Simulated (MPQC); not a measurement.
**One shape, several levels: CHO2 (SMILES O=[C]O)**

Aim: a comparison of 5 runs (UHF/STO-3G, UHF/3-21G, UHF/def2-SVP, UPBE0/def2-SVP, UPBE0/def2-SVPD) of CHO2. 

The calculation is run with MPQC 2.3.1.

## 1. The system as given

CHO2 has 4 atoms, charge 0, and is taken as a doublet. SMILES: `O=[C]O`. The coordinates come from a PBE0-D4/def2-TZVP relaxation.

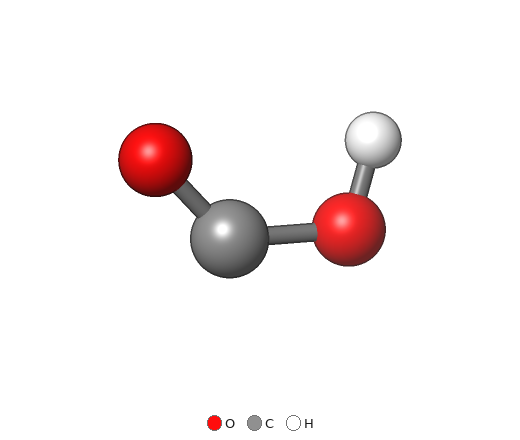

The structure, seen from a chosen angle (oxygen red, carbon grey, hydrogen white).

## 2. Energy and gradient at UHF/STO-3G (run 1)

run.in reads:

```
% emacs should use -*- KeyVal -*- mode
molecule<Molecule>: (
  symmetry = c1
  unit = bohr
  { atoms geometry } = {
    O  [ 0.09013994   0.61680661   2.53317787 ]
    C  [ 0.90933621  -0.57334291   0.83790456 ]
    O  [ 0.25492405  -0.65800264  -1.55959097 ]
    H  [ -1.14952040   0.50039948  -1.84966393 ]
  }
)
basis<GaussianBasisSet>: (
  name = "STO-3G"
  molecule = $:molecule
  basisdir = "."
  puream = yes
)
mpqc: (
  checkpoint = no
  savestate = no
  restart = no
  do_energy = yes
  do_gradient = yes
  optimize = no
  mole<UHF>: (
    molecule = $:molecule
    basis = $:basis
    total_charge = 0
    multiplicity = 2
    memory = 1000000000
    print_evals = yes
    print_npa = yes
    maxiter = 120
    value_accuracy = 1e-08
    guess_wavefunction<UHF>: (
      molecule = $:molecule
      total_charge = 0
      multiplicity = 2
      memory = 1000000000
      value_accuracy = 1e-3
      basis<GaussianBasisSet>: (
        name = "STO-3G"
        molecule = $:molecule
      )
    )
  )
)
```

The basis set STO-3G is read from a file made from the Basis Set Exchange's data (not shown).

Run with:

```sh
$ mpqc -o run.out run.in
```

The program printed:

```text
MPQC: Massively Parallel Quantum Chemistry
[...]
      USCF::init: total charge = 0
[...]
      iter     1 energy = -184.9724125383 delta = 5.01733e-01
[...]
  <S^2>      = 0.768772
  total scf energy = -185.5866028160
[...]
Value of the MolecularEnergy: -185.5866028160
  Gradient of the MolecularEnergy:
      1    0.0251122082
      2   -0.0353339699
      3   -0.0477981767
      4   -0.0426384477
      5    0.0342476845
      6   -0.0121344620
      7    0.0007719587
      8    0.0150256990
      9    0.0569119216
     10    0.0167542807
     11   -0.0139394135
     12    0.0030207170
[...]
      symmetry = c1
[...]
      nbasis = 16
[...]
    nalpha = 12
    nbeta = 11
[...]
```

Wall time 0.2 s (1 thread of Arm Neoverse V1, shared host).

## 3. Energy and gradient at UHF/3-21G (run 2)

input.in reads:

```
molecule<Molecule>: (
    symmetry = c1
    unit = angstrom
    { atoms geometry } = {
        O  [ 0.047700     0.326400     1.340500 ]
        C  [ 0.481200    -0.303400     0.443400 ]
        O  [ 0.134900    -0.348200    -0.825300 ]
        H  [ -0.608300     0.264800    -0.978800 ]
    }
)
basis<GaussianBasisSet>: (
    name = "3-21G"
    molecule = $:molecule
    basisdir = "."
    puream = yes
)
mpqc: (
    checkpoint = no
    savestate = no
    restart = no
    do_energy = yes
    do_gradient = yes
    optimize = no
    mole<UHF>: (
        molecule = $:molecule
        basis = $:basis
        total_charge = 0
        multiplicity = 2
        memory = 1000000000
        print_evals = yes
        print_npa = yes
        maxiter = 120
        value_accuracy = 1e-08
        guess_wavefunction<UHF>: (
            molecule = $:molecule
            total_charge = 0
            multiplicity = 2
            memory = 1000000000
            value_accuracy = 1e-3
            basis<GaussianBasisSet>: (
                name = "STO-3G"
                molecule = $:molecule
            )
        )
    )
)
```

The basis set 3-21G is read from a file made from the Basis Set Exchange's data (not shown).

Run with:

```sh
$ mpqc -o input.out input.in
```

The program printed:

```text
MPQC: Massively Parallel Quantum Chemistry
[...]
      USCF::init: total charge = 0
[...]
      iter     1 energy = -184.9724126425 delta = 5.01733e-01
[...]
  <S^2>      = 0.765335
  total scf energy = -187.0652438419
[...]
Value of the MolecularEnergy: -187.0652438419
  Gradient of the MolecularEnergy:
      1    0.0046025568
      2   -0.0067762424
      3   -0.0098444024
      4   -0.0173067337
      5    0.0118362243
      6   -0.0124152219
      7    0.0105651412
      8   -0.0064714480
      9    0.0103163770
     10    0.0021390357
     11    0.0014114662
     12    0.0119432473
[...]
      symmetry = c1
[...]
      nbasis = 29
[...]
    nalpha = 12
    nbeta = 11
[...]
```

It took 0.48 s on 1 thread of Arm Neoverse V1, shared host.

## 4. Energy and forces at UHF/def2-SVP (run 3)

run.in reads:

```
% CHO2
molecule<Molecule>: (
    symmetry = c1
    unit = bohr
    { atoms geometry } = {
        O  [ 0.09013994     0.61680661     2.53317787 ]
        C  [ 0.90933621    -0.57334291     0.83790456 ]
        O  [ 0.25492405    -0.65800264    -1.55959097 ]
        H  [ -1.14952040     0.50039948    -1.84966393 ]
    }
)
basis<GaussianBasisSet>: (
    name = "def2-SVP"
    molecule = $:molecule
    basisdir = "."
    puream = yes
)
mpqc: (
    checkpoint = no
    savestate = no
    restart = no
    do_energy = yes
    do_gradient = yes
    optimize = no
    mole<UHF>: (
        molecule = $:molecule
        basis = $:basis
        total_charge = 0
        multiplicity = 2
        memory = 1000000000
        print_evals = yes
        print_npa = yes
        maxiter = 120
        value_accuracy = 1e-08
        guess_wavefunction<UHF>: (
            molecule = $:molecule
            total_charge = 0
            multiplicity = 2
            memory = 1000000000
            value_accuracy = 1e-3
            basis<GaussianBasisSet>: (
                name = "MINI (Huzinaga)"
                molecule = $:molecule
            )
        )
    )
)
```

The basis set def2-SVP is read from a file made from the Basis Set Exchange's data (not shown).

Run with:

```sh
$ mpqc run.in > run.out
```

The program printed:

```text
MPQC: Massively Parallel Quantum Chemistry
[...]
      USCF::init: total charge = 0
[...]
      iter     1 energy = -186.3388189534 delta = 5.01048e-01
[...]
  <S^2>      = 0.762328
  total scf energy = -187.9836994094
[...]
Value of the MolecularEnergy: -187.9836994094
  Gradient of the MolecularEnergy:
      1   -0.0130983388
      2    0.0201705867
      3    0.0312455137
      4    0.0153243833
      5   -0.0178219622
      6   -0.0156279450
      7    0.0141827840
      8   -0.0161774654
      9   -0.0132911449
     10   -0.0164088285
     11    0.0138288409
     12   -0.0023264238
[...]
      symmetry = c1
[...]
      nbasis = 47
[...]
    nalpha = 12
    nbeta = 11
[...]
```

Run time: 3.6 s. Hardware: 1 thread of Arm Neoverse V1, shared host; peak memory 0.16 GiB.

Run 4 isn't shown in full; the table further down has it.

## 5. Energy and forces at UPBE0/def2-SVPD (run 5)

run.in reads:

```
% emacs should use -*- KeyVal -*- mode
molecule<Molecule>: (
   symmetry = c1
   unit = bohr
   { atoms geometry } = {
      O  [ 0.09013994 0.61680661 2.53317787 ]
      C  [ 0.90933621 -0.57334291 0.83790456 ]
      O  [ 0.25492405 -0.65800264 -1.55959097 ]
      H  [ -1.14952040 0.50039948 -1.84966393 ]
   }
)
basis<GaussianBasisSet>: (
   name = "def2-SVPD"
   molecule = $:molecule
   basisdir = "."
   puream = yes
)
mpqc: (
   checkpoint = no
   savestate = no
   restart = no
   do_energy = yes
   do_gradient = yes
   optimize = no
   mole<UKS>: (
      molecule = $:molecule
      basis = $:basis
      total_charge = 0
      multiplicity = 2
      memory = 1000000000
      print_evals = yes
      print_npa = yes
      maxiter = 120
      value_accuracy = 1e-08
      functional<SumDenFunctional>: (
         a0 = 0.25
         coefs = [ 0.75 1 ]
         funcs: [ <PBEXFunctional>: () <PBECFunctional>: () ]
      )
      integrator<RadialAngularIntegrator>: ( grid = xfine )
      guess_wavefunction<UHF>: (
         molecule = $:molecule
         total_charge = 0
         multiplicity = 2
         memory = 1000000000
         value_accuracy = 1e-3
         basis<GaussianBasisSet>: (
            name = "STO-3G"
            molecule = $:molecule
         )
      )
   )
)
```

The basis set def2-SVPD is read from a file made from the Basis Set Exchange's data (not shown).

Run with:

```sh
$ mpqc run.in > run.out
```

The program printed:

```text
MPQC: Massively Parallel Quantum Chemistry
[...]
      USCF::init: total charge = 0
[...]
      iter     1 energy = -184.9724125383 delta = 5.01733e-01
[...]
  Integrated electron density error = -0.000139900524
  iter     1 energy = -188.4235153583 delta = 1.03595e-01
  Integrated electron density error = 0.000035891280
  iter     2 energy = -188.7274402606 delta = 3.04579e-02
[...]
  Integrated electron density error = -0.000000032327
  iter    26 energy = -188.7673125732 delta = 1.53831e-08
  Integrated electron density error = -0.000000032327
  iter    27 energy = -188.7673125732 delta = 1.10280e-08
  Integrated electron density error = -0.000000032326
  iter    28 energy = -188.7673125732 delta = 1.71036e-08
[...]
  <S^2>      = 0.753689
  total scf energy = -188.7673125732
[...]
  Integrated electron density error = -0.000000033297
  Total Gradient:
[...]
Value of the MolecularEnergy: -188.7673125732
  Gradient of the MolecularEnergy:
      1    0.0026518309
      2   -0.0035997027
      3   -0.0045625711
      4   -0.0031146466
      5    0.0044800606
      6    0.0062641948
      7    0.0003536302
      8   -0.0010783390
      9   -0.0027678625
     10    0.0001091855
     11    0.0001979811
     12    0.0010662389
[...]
        symmetry = c1
[...]
        nbasis = 74
[...]
      nalpha = 12
      nbeta = 11
[...]
```

It took 99 s on 1 thread of Arm Neoverse V1, shared host; peak memory 0.52 GiB.

## 6. Overview of the runs

```tsv
run	level	starting guess	integration grid	energy (Eh)	⟨S²⟩	largest force (eV/Å)	wall time
1	UHF/STO-3G	STO-3G	–	-185.586603	0.769	3.318	0.2 s
2	UHF/3-21G	STO-3G	–	-187.065244	0.765	1.253	0.48 s
3	UHF/def2-SVP	MINI (Huzinaga)	–	-187.983699	0.762	2.028	3.6 s
4	UPBE0/def2-SVP	STO-3G	xfine	-188.751380	0.753	0.400	32 s
5	UPBE0/def2-SVPD	STO-3G	xfine	-188.767313	0.754	0.427	99 s
```

## 7. What came out

| quantity | value |
| --- | --- |
| run 5: total energy | -188.76731 Eh |
| run 5: ⟨S²⟩ | 0.754 |
| run 5: largest force on an atom | 0.427 eV/Å |

In run 1 the basis is minimal, so the values are rough. All runs together took 2.3 min, the longest 99 s.
